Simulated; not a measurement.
**H2S···CH2F2 (SMILES S.FCF): density, localisation and related maps**

```xyz
8

S    -0.5818   -0.1252   -2.3534
H    -0.3986   -1.2410   -1.6301
H     0.6028    0.3745   -1.9681
F     1.1757    0.7251    0.7134
C     0.0174    0.2412    1.2217
F     0.0298   -1.1071    1.0952
H    -0.0304    0.4926    2.2842
H    -0.8148    0.6398    0.6371
```

Geometry: PBE0-D4/def2-TZVP.

Method: RKS PBE0-D4/def2-TZVPPD.

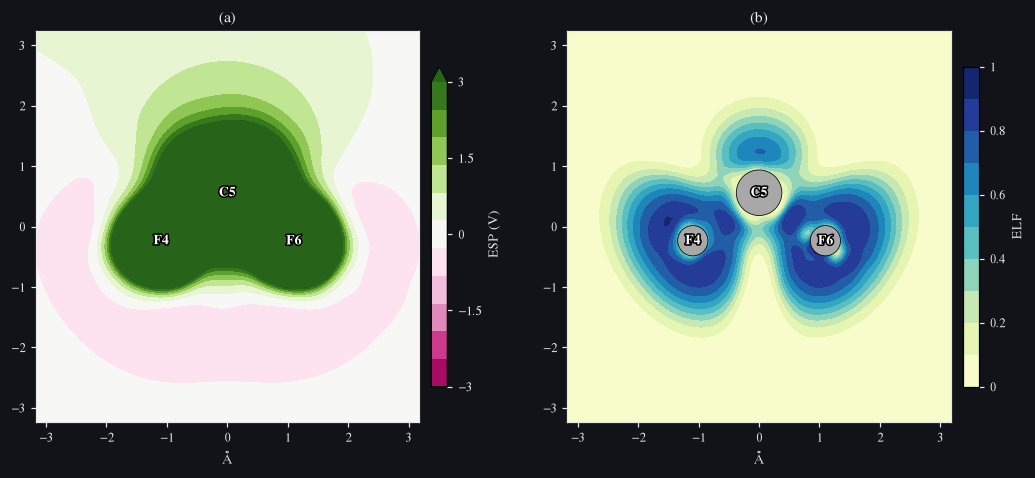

Figure 1. (a) molecular electrostatic potential; (b) electron localisation function on the plane of atoms F4, C5 and F6. Grey discs cover the atomic cores in the ELF map.

Question: What do the fields say about this system?

Answer: The section cuts through F and C sites.
C–F (1.35 Å): the ELF peaks at about 0.85 between the atoms; a shared but strongly polarised pair.
The ELF also peaks beside F6 and F4, away from the bonds: lone-pair regions.
Outside the dense part of the complex the potential is most negative (−0.6 V) near F4 and F6.

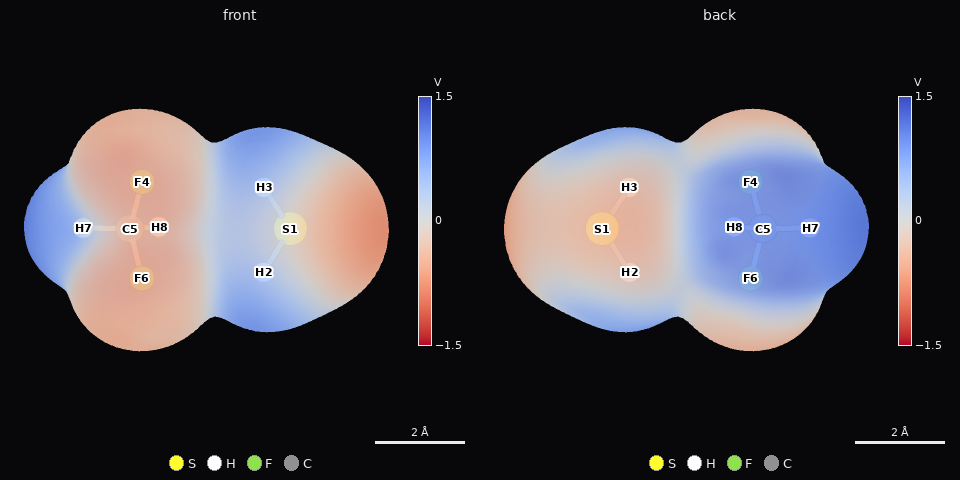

Figure 2. The electrostatic potential painted on the density surface at 0.001 e/bohr³, seen from the front and from behind; red is negative and blue positive.

Question: Describe the electrostatic potential map.

Answer: The most negative region (about −0.7 V) lies over S1, the most positive (about +1.1 V) over H7.

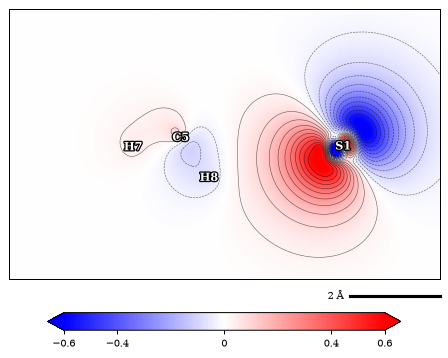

Figure 3. The HOMO on the plane of atoms H7, C5 and H8 (values in Å⁻³ᐟ²; the overall sign is arbitrary).

Question: What is the character of this orbital?

Answer: It lies mainly on S1 (about 90 %); largely a lone pair of S1. Its energy is −7.56 eV.

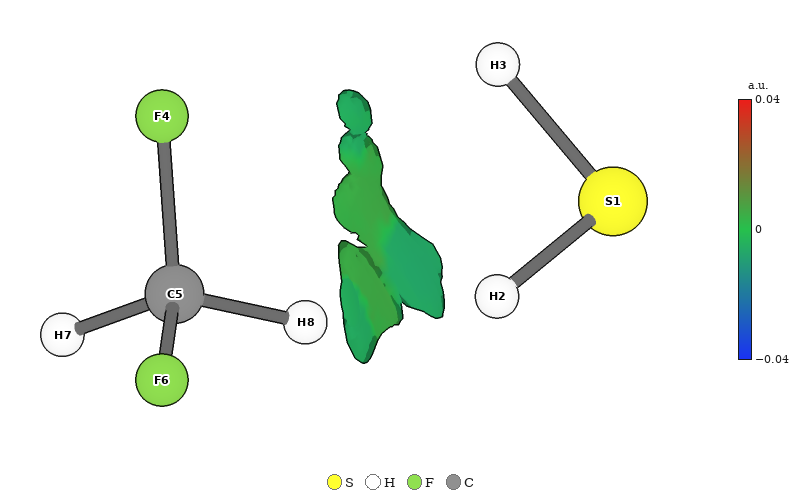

Figure 4. Non-covalent interaction (NCI) plot: the surface where the reduced density gradient is 0.5, for densities under 0.05 a.u., coloured by sign(λ₂)ρ; seen at a tilt.

Question: Identify the weak interactions.

Answer: Between H8 and C5 on one side and S1 on the other: a weak contact (green).

Time and hardware: the PBE0-D4/def2-TZVPPD run behind this (8 atoms in its input) took 2.2 s of wall time on 4 threads of Arm Neoverse V1. The command was `dft run in.yaml --threads 4 --pin off --events-out ev --progress --plain --max-ram 9574MiB`. The host was shared, so the time is rough. The program was a development build.
